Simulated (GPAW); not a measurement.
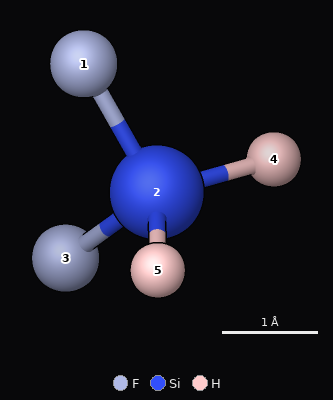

Figure 1. The structure as given in the input (ball-and-stick view, seen at a tilt; atoms are numbered from 1 in the order of the input). Bond lengths as drawn: F–Si 1.59 Å and H–Si 1.44 Å.

**Property calculation, with input and output: SiH2F2**

- system: SiH2F2
- method: vdW-DF-cx/real-space grid, RKS, scalar-relativistic datasets (GPAW 26.7.0)

The geometry comes from this level: GFN2-xTB.

Input (sp.py):
```python
import numpy as np
from ase import Atoms
from ase.units import Debye
from gpaw import GPAW

# Structure
molecule = Atoms('FSiFHH',
    positions=[[ -1.046560,   0.523250,   0.981220],
               [ -0.010700,  -0.001170,  -0.111060],
               [  1.215730,  -0.505410,   0.773130],
               [ -0.593670,  -1.150140,  -0.760570],
               [  0.435200,   1.133470,  -0.882720]])
molecule.center(vacuum=5.0)

# DFT calculator
calc = GPAW(mode='fd',
            h=0.18,
            xc={'name': 'vdW-DF-cx', 'backend': 'libvdwxc'},
            maxiter=150,
            poissonsolver={'name': 'fd'},
            txt='-')
molecule.calc = calc

energy = molecule.get_potential_energy()
print(f'Energy                  {energy:.5f} eV')
forces = molecule.get_forces()
print('Forces (eV/Ang)')
for symbol, f in zip(molecule.symbols, forces):
    print(f'{symbol:2} {f[0]:9.4f} {f[1]:9.4f} {f[2]:9.4f}')
dipole = molecule.get_dipole_moment() / Debye
print(f'Dipole: {np.linalg.norm(dipole):.3f} D')
homo, lumo = calc.get_homo_lumo()
print(f'HOMO = {homo:.3f} eV')
print(f'LUMO: {lumo:.3f} eV')
print(f'Gap = {lumo - homo:.3f} eV')
```

Run as:
```bash
python sp.py
```

What the program printed:
```
__  _  _
 | _ |_)|_||  |
 |__||  | ||/\| - 26.7.0

units:  Angstrom and eV
cores:  1
OpenMP: False

Versions:
  Python: 3.12.14
  ASE:    3.29.0
  Numpy:  2.5.5
  Scipy:  1.18.1
  Libxc:  7.0.0

        _gpaw.cpython-312-aarch64-linux-gnu.so

Input parameters:
  mode=FD(),
  h=0.18,
  maxiter=150,
  poissonsolver=PoissonSolver(name='fd'),
  xc=XC(name='vdW-DF-cx', backend='libvdwxc')

Diagonalizing LCAO Hamiltonian
Converting LCAO to fd mode
         .-----------------------------.
        /|                             |
       / |                             |
      /  |                             |
     /   |                             |
    /    |                             |
   /     |                             |
  /      |                             |
 *       |                             |
 |       |                             |
 |       |        F                    |
 |       |            F                |
 |       |          SiH                |
 |       |        H                    |
 |       |                             |
 |       .-----------------------------.
 |      /                             /
 |     /                             /
 |    /                             /
 |   /                             /
 |  /                             /
 | /                             /
 |/                             /
 *-----------------------------*

Atoms  # Å, Bohr magnetons
|   | symbol |        x |        y |        z |    initial magnetic moments |
|---|--------|----------|----------|----------|-----------------------------|
| 0 |      F | 5.000000 | 6.673390 | 6.863940 | ( 0.0000,  0.0000,  0.0000) |
| 1 |     Si | 6.035860 | 6.148970 | 5.771660 | ( 0.0000,  0.0000,  0.0000) |
| 2 |      F | 7.262290 | 5.644730 | 6.655850 | ( 0.0000,  0.0000,  0.0000) |
| 3 |      H | 5.452890 | 5.000000 | 5.122150 | ( 0.0000,  0.0000,  0.0000) |
| 4 |      H | 6.481760 | 7.283610 | 5.000000 | ( 0.0000,  0.0000,  0.0000) |

Unit cell  # Å
| periodic |         x |         y |         z |   lengths |    angles |
|----------|-----------|-----------|-----------|-----------|-----------|
|       no | 12.262290 |  0.000000 |  0.000000 | 12.262290 | 90.000000 |
|       no |  0.000000 | 12.283610 |  0.000000 | 12.283610 | 90.000000 |
|       no |  0.000000 |  0.000000 | 11.863940 | 11.863940 | 90.000000 |

Number of symmetries: 1
Symmetry operations  # r_c * U_cc + t_c -> r_c
|   | kind |            matrix            |
|---|------|------------------------------|
| 0 |  E   |  1, 0, 0,  0, 1, 0,  0, 0, 1 |

BZ-sampling:
  Number of BZ points: 1
  Number of IBZ points: 1

  Monkhorst-Pack size: [1, 1, 1]
  Monkhorst-Pack shift: [0, 0, 0]

K-points  # in reciprocal-cell coordinates
|   |                                coordinates |     weight |
|---|--------------------------------------------|------------|
| 0 | (  0.00000000,   0.00000000,   0.00000000) | 1.00000000 |

Uniform wave function grid shape: (np.int64(67), np.int64(67), np.int64(63))
Spin-components: 1 (collinear spins)
Bands:           14
Projectors:      21
Spin-degeneracy: 2
Datatype:        float64

  Storage: CPU
  Wave functions: 31_674_384 bytes (31_674_384 per core)

Parallelization:
  kpt:    1
  domain: 1
  band:   1

Density:
  Valence electrons: 20.0
  Components: 1
  Grid points: [68 68 64]
  Charge: 0.0  # |e|

Potential:
  Grid points: [68 68 64]

species:
  F:
    name:    Fluorine
    Z:       9.0
    valence: 7
    core:    2
    charge:  0.0  # [|e|]
    file:    F.PBE.gz
    compensation charges:
      type: gauss
      rc: 0.20  # [Å]
      lmax: 2
    cutoffs:
      filter: 1.14  # [Å]
      core: 0.74  # [Å]
    projectors
    | kind |    occ | energy [eV] | rcut [Å] |
    |------|--------|-------------|----------|
    |   2s |  2.000 |     -29.898 |    0.635 |
    |   2p |  5.000 |     -11.110 |    0.635 |
    |    s |        |      -2.687 |    0.635 |
    |    p |        |      16.102 |    0.635 |
    |    d |        |       0.000 |    0.635 |

    Using partial waves for F as LCAO basis

  Si:
    name:    Silicon
    Z:       14.0
    valence: 4
    core:    10
    charge:  0.0  # [|e|]
    file:    Si.PBE.gz
    compensation charges:
      type: gauss
      rc: 0.33  # [Å]
      lmax: 2
    cutoffs:
      filter: 1.86  # [Å]
      core: 2.06  # [Å]
    projectors
    | kind |    occ | energy [eV] | rcut [Å] |
    |------|--------|-------------|----------|
    |   3s |  2.000 |     -10.812 |    1.058 |
    |   3p |  2.000 |      -4.081 |    1.058 |
    |    s |        |      16.399 |    1.058 |
    |    p |        |      23.130 |    1.058 |
    |    d |        |       0.000 |    1.058 |

    Using partial waves for Si as LCAO basis

  H:
    name:    Hydrogen
    Z:       1.0
    valence: 1
    core:    0
    charge:  0.0  # [|e|]
    file:    H.PBE.gz
    compensation charges:
      type: gauss
      rc: 0.15  # [Å]
      lmax: 2
    cutoffs:
      filter: 0.85  # [Å]
      core: 0.53  # [Å]
    projectors
    | kind |    occ | energy [eV] | rcut [Å] |
    |------|--------|-------------|----------|
    |   1s |  1.000 |      -6.494 |    0.476 |
    |    s |        |      20.717 |    0.476 |
    |    p |        |       0.000 |    0.476 |

    Using partial waves for H as LCAO basis

Reference energy: -13339.486145  # eV

eigensolver:
  PPCG
  Converge bands: occupied
  niter=2

density mixing:
  MSR1-Mixer
  Pratt-step length: 0.05
  Maximum mixing coefficient: 0.75
  Old densities: 10
  SVD Regularization: 0.005
  Good broyden scale: 1.0
  Trust region scale: 1.0
  Backstep threshold: 4.0
  History deletion threshold: 6.0
  Fourier metric: weight=20.0, sigma=0.015

occupation numbers:
  # Zero width

Jacobi solver with 4 multi-grid levels
    Coarsest grid: 17 x 17 x 16 points
    Stencil: 6*3+1=19 point O(h^6) finite-difference Laplacian
    Max iterations: 1000
    Tolerance: 2.000000e-10

xc functional:
  name: vdW-DF-cx with libvdwxc
  Mode: serial
  Semilocal: GGA_X_LV_RPW86+LDA_C_PW with 2 nearest neighbor stencil
  Local blocksize: 136 x 136 x 128
  PAW datasets: PBE
interpolation: tri-quintic # 5. degree polynomial

Initialization done in: 8.648 s

convergence criteria:
- Maximum [total energy] change in last 3 cyles: 0.0005 eV / valence electron
- Maximum integral of absolute [dens]ity change: 0.0001 electrons / valence electron
- Maximum integral of absolute [eigenst]ate change: 4e-08 eV^2 / valence electron
maximum number of iterations: 150

SCF iterations
|iter     |     time |      energy | eigst |  dens |
|---------|----------|-------------|-------|-------|
|iter:   1| 00:00:09 |  -10.886346 | +1.07 |       |
|iter:   2| 00:00:14 |  -10.617724 | -0.15 | -0.80 |
|iter:   3| 00:00:21 |   -9.322570 | +0.24 | -0.84 |
|iter:   4| 00:00:27 |   -9.291209 | -0.54 | -1.36 |
|iter:   5| 00:00:32 |   -9.290270 | -1.40 | -1.81 |
|iter:   6| 00:00:37 |   -9.292229c| -2.31 | -2.32 |
|iter:   7| 00:00:41 |   -9.292153c| -3.29 | -3.08 |
|iter:   8| 00:00:45 |   -9.292179c| -4.14 | -3.57 |
|iter:   9| 00:00:49 |   -9.292042c| -4.91 | -3.91 |
|iter:  10| 00:00:53 |   -9.292412c| -5.71 | -4.55c|
|iter:  11| 00:00:56 |   -9.292192c| -6.47 | -4.86c|
|iter:  12| 00:01:00 |   -9.292303c| -7.25 | -5.41c|
|iter:  13| 00:01:03 |   -9.292222c| -7.71c| -5.73c|

Converged in 13 steps
SCF loop duration: 54.178 s (4.168 s/step)
Energy contributions relative to reference atoms: (reference = -13339.486145)

Energy contributions:
  Kinetic:          30.598373
  Coulomb:         -31.329530
  Zero:              0.405087
  External:          0.000000
  Xc:               -8.966152
  Entropy:           0.000000
  Spinorbit:         0.000000
  ----------------------------
  Free energy:      -9.292222
  Extrapolated:     -9.292222

dipole moment: (-0.036964, -0.004047, -0.385174)  # |e|*Ang

Fermi level: -4.833
Eigenvalues  # (at kpt = [0.000, 0.000, 0.000])
| band index |      eig [eV] | occ [0-2] |
|------------|---------------|-----------|
|          0 |       -30.030 |     2.000 |
|        ... |               |           |
|          2 |       -14.242 |     2.000 |
|          3 |       -11.972 |     2.000 |
|          4 |       -11.603 |     2.000 |
|          5 |       -11.487 |     2.000 |
|          6 |       -10.309 |     2.000 |
|          7 |       -10.129 |     2.000 |
|          8 |        -9.953 |     2.000 |
|          9 |        -8.571 |     2.000 |
|         10 |        -1.094 |     0.000 |
|         11 |        -0.805 |     0.000 |
|         12 |        -0.242 |     0.000 |
|         13 |         0.986 |     0.000 |

Gap: 7.477 eV
Transition (v -> c):
  (s=0, k=0, n=9, [0.00, 0.00, 0.00]) -> (s=0, k=0, n=10, [0.00, 0.00, 0.00])
No difference between direct/indirect transitions
vacuum-level: 0.000  # V
Energy                  -9.29222 eV

Forces  # eV/Ang
|        x |        y |        z |
|----------|----------|----------|
| -0.88782 |  0.37680 |  0.38914 |  # F    0
|  0.05576 |  0.00938 |  0.65943 |  # Si   1
|  1.03069 | -0.16952 |  0.09003 |  # F    2
| -0.31345 | -0.56573 | -0.59237 |  # H    3
|  0.19061 |  0.55271 | -0.66139 |  # H    4

Force computation time: 0.053  # s
Forces (eV/Ang)
F    -0.8878    0.3768    0.3891
Si    0.0558    0.0094    0.6594
F     1.0307   -0.1695    0.0900
H    -0.3134   -0.5657   -0.5924
H     0.1906    0.5527   -0.6614
Dipole: 1.859 D
HOMO = -8.571 eV
LUMO: -1.094 eV
Gap = 7.477 eV
```

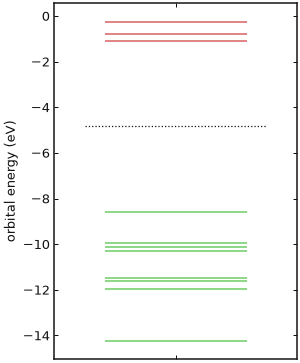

Figure 2. Orbital energies near the frontier; the dotted line parts filled from empty levels, and levels within 0.02 eV of each other stand side by side. Highest filled −8.57 eV, lowest empty −1.09 eV, 7.48 eV apart.

Results in brief:

```tsv
quantity	value
outcome	converged
energy relative to the program's reference atoms	−9.2922 eV
largest force	1.048 eV/Å
HOMO	−8.57 eV
LUMO	−1.09 eV
dipole moment	1.86 D
hardware	1 thread of Arm Neoverse V2, 24 GiB of memory available, shared host
wall time	63 s
peak memory	1.2 GiB
```
